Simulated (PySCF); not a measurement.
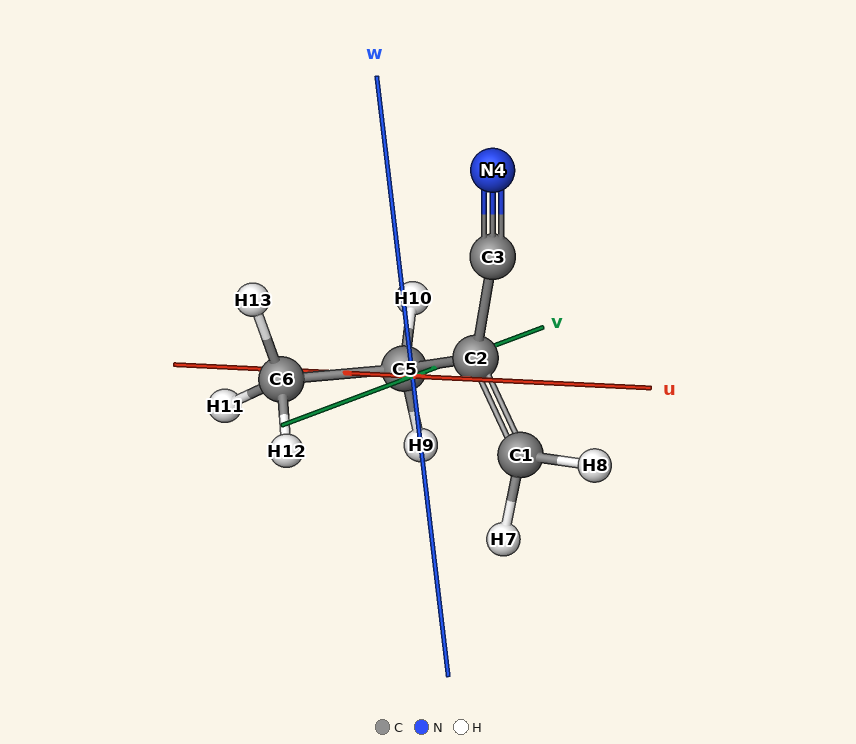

The lines u, v and w are the principal axes of the static dipole polarisability. Geometry: a frame of a GFN2-xTB molecular-dynamics simulation, not a minimum. Level of theory: PBE0/def2-SVPD (PySCF 2.14.0).

Along which axis is the molecule most polarisable, and along which least?

Answer. Most along w, least along v.

Give the three principal values.

Answer. u 67.7, v 50.2, w 83.0 bohr³; mean 67.0, anisotropy 28.4 bohr³.

Time and hardware: the TDDFT PBE0/def2-SVPD run behind this (13 atoms in its input) took 26 s of wall time on one thread of Intel Xeon Platinum 8488C, with a peak memory of 0.74 GiB. The host was shared with other jobs.
